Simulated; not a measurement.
BeSnSb2: Wannier-function calculation

System: BeSnSb2 (4 atoms in the cell).
Method: maximally localised Wannier functions of PBE bands, plane waves, PAW, no spin polarisation.

The structure was built on a prototype by a generator; it need not be a known phase. The geometry comes from this level: r2SCAN. It belongs to a series of runs on one base structure; here: anion p. Figures and captions count atoms from 1; the log counts them from 0 in places.

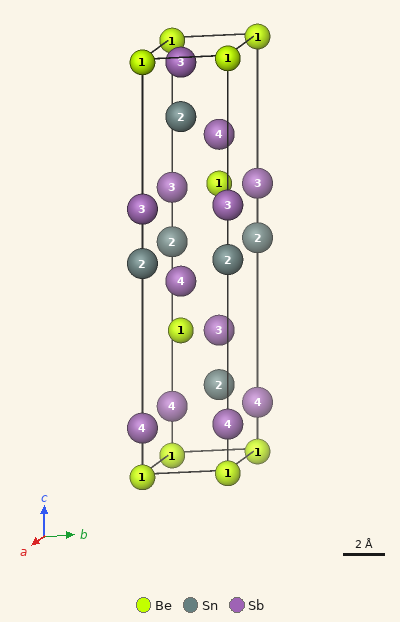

The input geometry (spheres-only view of the cell 3 times as large as that of the calculation, set on its symmetry axes, seen slightly off an axis; atoms are numbered from 1 in the order of the input). An atom can appear more than once, as a periodic image.

Input:
```yaml
crystal:
  lattice:
    - [2.1452239955, 1.2385456513, 7.1081462238]
    - [-2.1452239955, 1.2385456513, 7.1081462238]
    - [0.0, -2.4770913026, 7.1081462238]
  atoms:
    - { symbol: Be, position: [1.0075511579, 0.0075511579, 0.0075511579] }
    - { symbol: Sn, position: [0.4923787342, 0.4923787342, 0.4923787342] }
    - { symbol: Sb, position: [0.3611170293, 0.3611170293, 0.3611170293] }
    - { symbol: Sb, position: [0.8889530785, 0.8889530785, 0.8889530785] }
kpoints:
  mp_grid: { grid: [6, 6, 6] }
  band_path:
    path:
      - [[0.0, 0.0, 0.0], [-0.5, -0.5, -0.5], [-0.5, -0.1869071123906, -0.8130928876094]]
      - [[-0.1869071123906, 0.1869071123906, -0.5], [-2.546575481923e-17, -6.080525127994e-17, -0.5], [0.0, 0.0, 0.0], [4.687720309714e-17, 0.3434535561953, -0.3434535561953]]
      - [[-0.3434535561953, -5.093150963847e-17, -0.6565464438047], [-0.5, -5.093150963847e-17, -0.5], [0.0, 0.0, 0.0]]
    npoints: 10
hamiltonian:
  xc: pbe
scf:
  occupations: { method: fermi_dirac, width: 0.02 }
  n_extra_bands: 6
output:
  forces: false
  stress: false
  eigenvalues: true
  wannier:
    kmesh: [4, 4, 4]
    projections: [{ species: Sb, l: p, shell: 5 }]
    minimise: true
    write_hr: true
    conv_tol: 1.0e-08
    max_iter: 3000
```

File wannier.win:
```
! dft wannier90 interface
! projections by site (counted from 0) and shell: 2 5P, 3 5P
! states of the run's bands (counted from 1): combinations of 19-26
! their least projectability: 0.2027
num_bands = 6
num_wann  = 6
num_iter  = 2000
conv_tol = 1e-8
conv_window = 5
guiding_centres = true
ws_search_size = 3 2 2
write_hr = true

begin unit_cell_cart
Ang
       2.1452239955225427       1.2385456512869848             7.1081462238
      -2.1452239955225427       1.2385456512869848             7.1081462238
                      0.0      -2.4770913025739696             7.1081462238
end unit_cell_cart

begin atoms_frac
Be              1.0075511579             0.0075511579             0.0075511579
Sn              0.4923787342             0.4923787342             0.4923787342
Sb              0.3611170293             0.3611170293             0.3611170293
Sb              0.8889530785             0.8889530785             0.8889530785
end atoms_frac

mp_grid = 4 4 4
```

Hardware: 4 threads of Arm Neoverse V1, 24 GiB of memory available, shared host.

Run as:
```bash
dft run input.yaml --threads 4 --pin off --max-ram 3686MiB --backend cpu --events-out ev --progress --plain --runs-dir out
```

Log:
```
basis.fft_grid_basis auto: the FFT boxes are laid along the combinations [[1, 0, -1], [0, 1, -1], [0, 0, 1]] of the cell's own vectors, 4.290, 4.290 and 7.527 Å long. The dense box has 30×30×54 points. Along the cell's own vectors, as sized, it would have 54×54×54, 3.24 times as many. Of the 6 symmetry operations that the crystal satisfies within crystal.symmetry.tolerance (time reversal apart; of a slab, those that keep its plane) the dense box along the cell's own vectors carries 6, and the one as laid loses 4 of those. basis.fft_grid_basis: typed keeps the cell's own vectors: state it where this run's energies or levels are differenced outside the engine with another run's, or held beside a run that keeps those vectors.
scf.n_extra_bands = 6 over 23 filled bands (N_el = 46.0): the run solves 29 bands
Engine: dft, aarch64-unknown-linux-gnu
Pseudopotentials: kind: paw
Pseudopotential: Be, paw, valence charge 2, recommended cutoff 420 eV (normal), Be.paw
Pseudopotential: Sn, paw, valence charge 14, recommended cutoff 420 eV (normal), Sn.paw
Pseudopotential: Sb, paw, valence charge 15, recommended cutoff 420 eV (normal), Sb.paw
Functional definition: PBE
  parameter kappa = 0.804
  parameter beta = 0.06672455060314922
  exchange = pbe_x(kappa = kappa, mu = beta*pi^2/3)
  correlation = pbe_c(beta = beta)
Crystal: 4 atoms, lattice volume = 113.316 Å³
Basis set: ecut = 420 eV, 2225 PW (Γ), FFT grids on a1−a3, a2−a3, a3
Bands: 29, of which v1, the nominal top of the filled ones, is band 23 counted from 1 (22 counted from 0)
Symmetry: 6 space group operations
Space group: R3m (ITA 160), of the structure as read, at distance tolerance 4.8e-5 Å
k-points: 32 of 216 (time reversal used)
Non-local potential: Be, projectors of the file, l = 0: 2, l = 1: 2, l = 2: 1
Non-local potential: Sn, projectors of the file, l = 0: 2, l = 1: 2, l = 2: 2, l = 3: 2
Non-local potential: Sb, projectors of the file, l = 0: 2, l = 1: 2, l = 2: 2, l = 3: 2
PAW form: soft (Blöchl's): semilocal exchange-correlation on the pseudo side does not see the compensation charge
PAW one-centre angular grid: Be, 110 points (default); XC on 64 Gauss nodes
PAW one-centre angular grid: Sn, 590 points (default); XC on 64 Gauss nodes
PAW one-centre angular grid: Sb, 590 points (default); XC on 64 Gauss nodes
Initial density: superposition of atomic densities (neutral atoms: chi_scale 0, normalization atom), corrected by the library's trained network
Initial wavefunctions: pseudopotential atomic-orbital guess
Functional: x = pbe(κ = 0.804, μ = 0.2195149727645171), c = pbe(β = 0.06672455060314922)
SCF iter   1: F=—  HF=-19085.637184 eV  |F-HF|=—  |Δ(HF+E_count)|=         —  Δρ=2.11e-3  dr2=3.58e-2  ethr=1.77e-3  ⟨swp⟩=8.1  Hψ=4703  notcnv=0
preconditioner: auto → Resta (q_TF=auto, 2.348 Å⁻¹)  ε∞=4.0  [insulator: Δε(μ)=0.061 eV  Ē_g=8.057 eV  σ=0.020 eV  W_gap=0.61  n_scr=28 (ndim 8)  ℏωp=14.0 eV  f_vac=0.028  D(μ)=0.42/eV (n_scr^D=0)  ε∞_Penn≈4.0]
SCF iter   2: F=—  HF=-19085.628059 eV  |F-HF|=—  |Δ(HF+E_count)|=   9.13e-3  Δρ=9.98e-4  dr2=7.30e-3  ethr=7.79e-5  ⟨swp⟩=3.5  Hψ=1775  notcnv=0  defer=38
preconditioner: auto → LDOS  [metal: Δε(μ)=0.020 eV  Ē_g=8.056 eV  σ=0.020 eV  W_gap=0.25  n_scr=28 (ndim 8)  ℏωp=14.0 eV  f_vac=0.029  D(μ)=0.54/eV (n_scr^D=2)  β→1.0]
SCF iter   3: F=—  HF=-19085.627563 eV  |F-HF|=—  |Δ(HF+E_count)|=   4.96e-4  Δρ=1.03e-3  dr2=3.52e-3  ethr=1.59e-5  ⟨swp⟩=2.8  Hψ=1703  notcnv=0  defer=38
SCF iter   4: F=—  HF=-19085.626564 eV  |F-HF|=—  |Δ(HF+E_count)|=   9.99e-4  Δρ=2.56e-4  dr2=1.10e-4  ethr=7.64e-6  ⟨swp⟩=2.1  Hψ=1620  notcnv=0  defer=38
SCF iter   5: F=—  HF=-19085.626542 eV  |F-HF|=—  |Δ(HF+E_count)|=   2.23e-5  Δρ=9.33e-5  dr2=3.42e-5  ethr=2.39e-7  ⟨swp⟩=2.0  Hψ=1626  notcnv=0  defer=38
SCF iter   6: F=—  HF=-19085.626546 eV  |F-HF|=—  |Δ(HF+E_count)|=   4.50e-6  Δρ=3.60e-5  dr2=1.89e-6  ethr=7.43e-8  ⟨swp⟩=2.2  Hψ=1170  notcnv=0  defer=38
SCF iter   7: F=—  HF=-19085.626546 eV  |F-HF|=—  |Δ(HF+E_count)|=   3.58e-7  Δρ=1.49e-5  dr2=3.37e-7  ethr=4.10e-9  ⟨swp⟩=3.0  Hψ=1659  notcnv=0  defer=38
SCF iter   8: F=-19085.626546 eV  HF=-19085.626546 eV  |F-HF|=3.27e-10  |Δ(HF+E_count)|=   1.12e-7  Δρ=1.95e-6  dr2=4.79e-9  ethr=2.17e-10  ⟨swp⟩=8.5  Hψ=3260  notcnv=0
SCF 1 converged in 8 iterations: F = -19085.626546 eV  dr2 = 4.79e-9
  greatest PAW one-centre occupation: 0.996 electrons in one spin orbital (limit 2), on the Sb atom at site 3 (counted from 0), in its partial waves of l = 2
NSCF: frozen V_eff on 73 k-points
NSCF: frozen V_eff on 16 k-points
the Wannier pass solved 16 of the 64 points of its mesh, and has the states at the others by symmetry: states obtained by the crystal's operations at points that were solved too leave a residual of 2.53e-13 eV (read by the count's bands and the next), within 1.11e-5 eV
NSCF: frozen V_eff on 16 k-points
the Wannier pass solved 16 of the 64 points of its mesh, and has the states at the others by symmetry: states obtained by the crystal's operations at points that were solved too leave a residual of 1.97e-13 eV (read by the count's bands and the next), within 1.11e-5 eV
SCF converged after 8 iterations
Free energy (F): -19085.626546 eV
Harris-Foulkes:  -19085.626546 eV  (|F-HF|=3.27e-10)
Internal energy: -19085.625891 eV  (E = F + TS)
E sigma→0 (E₀):  -19085.626218 eV
Entropy (-TS):   -0.000655 eV (-0.164 meV/atom)
Fermi energy:    7.784574 eV
--- Per-component energies (eV) ---
  E_band       = -513.662275
  E_kinetic    = 619.628390
  E_local      = -4802.943025  (includes V_loc(G=0)·N_el)
  E_nonlocal   = 698.907854
  E_hartree    = 2315.104098
  E_xc         = -677.097095
  E_vxc        = -306.818598  (∫ρ·V_xc dr)
  E_paw        = -13350.604707  (= ΣΔE_a)
  E_vpaw       = -1352.646516  (= ΣTr[D̂ρ^β])
  E_aug_tail   = -0.000004  (compensation charges beyond the density's cutoff)
  E_ewald      = -3888.621402
  E_smearing   = -0.000655  (= −TS)
  E_closure    = -0.000000  (closes the sum)
  Σ components = -19085.626546   (vs F -19085.626546, Δ=0.00e0)
--- Band table (eV; the first three rows and the last of 32) ---
  k-point 0: bands = ["-21.3541", "-21.3541", "-21.3027", "-21.3027", "-21.2965", "-20.7612", "-20.6890", "-20.6890", "-20.5504", "-20.5504", "-14.0553", "-14.0553", "-14.0335", "-14.0120", "-14.0120", "-3.8710", "-1.6582", "1.0286", "6.5441", "6.5441", "7.3606", "7.7643", "7.9221", "7.9221", "9.9960", "9.9960", "10.0850", "10.3823", "11.7143"]
  k-point 1: bands = ["-21.3539", "-21.3529", "-21.3030", "-21.3026", "-21.2958", "-20.7606", "-20.6894", "-20.6891", "-20.5502", "-20.5490", "-14.0589", "-14.0519", "-14.0308", "-14.0142", "-14.0126", "-3.6062", "-1.5221", "1.1467", "4.8541", "6.1346", "6.1917", "7.0093", "7.2396", "8.9500", "9.7322", "10.7255", "10.8624", "11.3747", "12.1435"]
  k-point 2: bands = ["-21.3535", "-21.3504", "-21.3035", "-21.3024", "-21.2945", "-20.7594", "-20.6903", "-20.6893", "-20.5497", "-20.5461", "-14.0662", "-14.0454", "-14.0259", "-14.0180", "-14.0136", "-2.8646", "-1.3068", "1.0956", "3.6323", "4.3989", "5.6551", "5.7152", "6.4441", "9.1748", "9.9800", "10.5916", "11.8121", "11.8445", "13.1228"]
  k-point 31: bands = ["-21.3542", "-21.3542", "-21.3027", "-21.3027", "-21.2965", "-20.7612", "-20.6890", "-20.6890", "-20.5504", "-20.5504", "-14.0553", "-14.0553", "-14.0334", "-14.0120", "-14.0120", "-3.6639", "-2.3329", "2.8071", "4.2638", "6.8224", "6.8224", "7.3268", "7.3268", "8.7879", "9.9249", "10.6301", "10.6301", "11.8821", "11.9001"]
Wannier search: line search 1 of at most 3000: gauge-dependent spread (as the search counts it) 2.8472834 Å², largest recent change 6.5e-1 Å² and fall left 5.4e-3 Å² against conv_tol 1.0e-8 Å², 0 stops escaped
WARN: [file] 10 periodic images of 10 elements of H(R) lie 4.88e-4 to 1.95e-3 Å beyond their element's nearest image, near the 9.77e-4 Å window within which an element is shared among its images; whether they share it moves the interpolated H(k) by 2.8e-2 eV (Frobenius norm, root mean square over the Brillouin zone); at the model's own mesh points H(k) does not change
```

File wannier.spreads.toml:
```
omega_i_ang2 = 28.745354826411955
omega_d_ang2 = 0.17988328804807563
omega_od_ang2 = 2.199773798360212
omega_total_ang2 = 31.12501191282024
least_projectability = 0.20270204479241238
b_vectors_match_mmn = true
n_iter = 54
converged = true
rejected_fitted_steps = 1

[[wannier]]
r = [0.1557725141393234, 0.2628815436380784, 7.653361478659646]
spread = 3.4818694180670278

[[wannier]]
r = [-0.12992387928728003, -0.28049039213986293, 7.653411310924217]
spread = 3.482226934549587

[[wannier]]
r = [-0.5731691891860013, 0.33092816264015723, 18.634178052039896]
spread = 5.745530302892405

[[wannier]]
r = [0.5734457713774401, 0.3311744739309304, 18.63411033608634]
spread = 5.745792491514919

[[wannier]]
r = [-0.00007502456863428177, -0.6622372836818825, 18.6341054524968]
spread = 5.745821177613777

[[wannier]]
r = [-0.007448084073034474, 0.004979001216874766, 8.343797059172683]
spread = 6.923771588180813

[[curvature_check]]
after_line_search = 14
omega_tilde_before_ang2 = 2.727178086946977
krylov_steps = 26
lowest_ritz_value_ang2 = -1.317765901531119
residual_ang2 = 3.4669705188987434e-17
settled = true
first_negative_step = 3
curvature_along_ang2 = -1.3177659015311198
angle_rad = 0.7346580519932626
omega_tilde_after_ang2 = 2.436604882719725
outcome = "escaped"

[[curvature_check]]
after_line_search = 26
omega_tilde_before_ang2 = 2.3796777190042944
krylov_steps = 34
lowest_ritz_value_ang2 = -0.0007392405164310284
residual_ang2 = 6.7083326357863e-18
settled = true
first_negative_step = 7
curvature_along_ang2 = -0.0007392405164310284
angle_rad = 0.059991566768253526
omega_tilde_after_ang2 = 2.379676369777154
outcome = "escaped"

[[curvature_check]]
after_line_search = 54
omega_tilde_before_ang2 = 2.3796570864082875
krylov_steps = 22
lowest_ritz_value_ang2 = 0.000706979431092842
residual_ang2 = 3.4765104748275675e-12
settled = true
outcome = "no-negative-curvature"
```

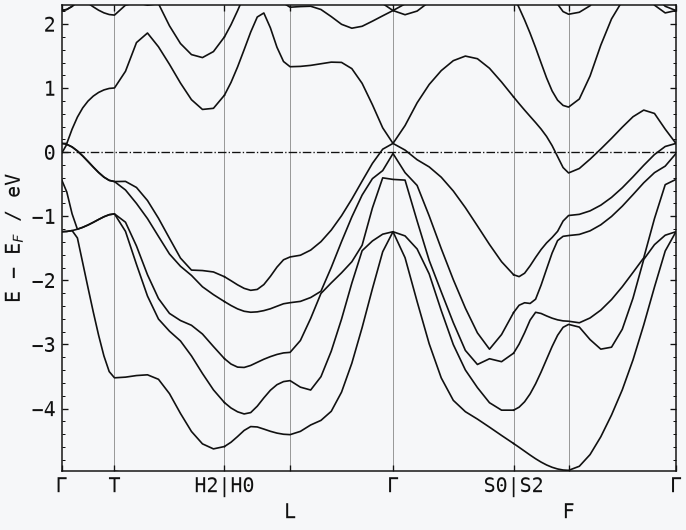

Band structure along Γ–T–H2|H0–L–Γ–S0|S2–F–Γ, with energies from the Fermi level. Bands cross the Fermi level: a metal at this level of theory.

Summary:

| quantity | value |
| --- | --- |
| outcome | converged |
| space group (tolerance 0.01 Å) | R3m (160) |
| electrons treated | 46 |
| free energy | −19085.6265 eV |
| total spread of the Wannier functions | 31.125 Å² |
| Fermi energy | 7.785 eV |
| band gap | none (metallic) |
| wall time | 8.5 s (CPU time 32 s) |
| peak memory | 0.43 GiB |
